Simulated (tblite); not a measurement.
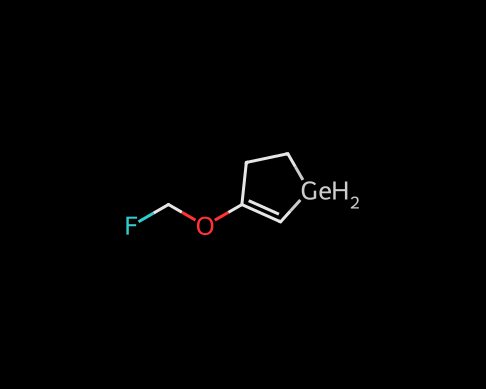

Figure made from data computed with tblite.

Question: Give its SMILES.

Answer: FCOC1=[CH][GeH2][CH2]C1

Question: What is the molecular formula?

Answer: C5H9FGeO.

Question: An optimisation with GFN2-xTB gave a structure of which point group?

Answer: C1. Other conformers may differ.

Run time: the GFN2-xTB harmonic vibrations run behind this (17 atoms in its input) took 1 s of wall time on one thread of Arm Neoverse N1, with a peak memory of 0.18 GiB. The host was shared, so the time is rough.
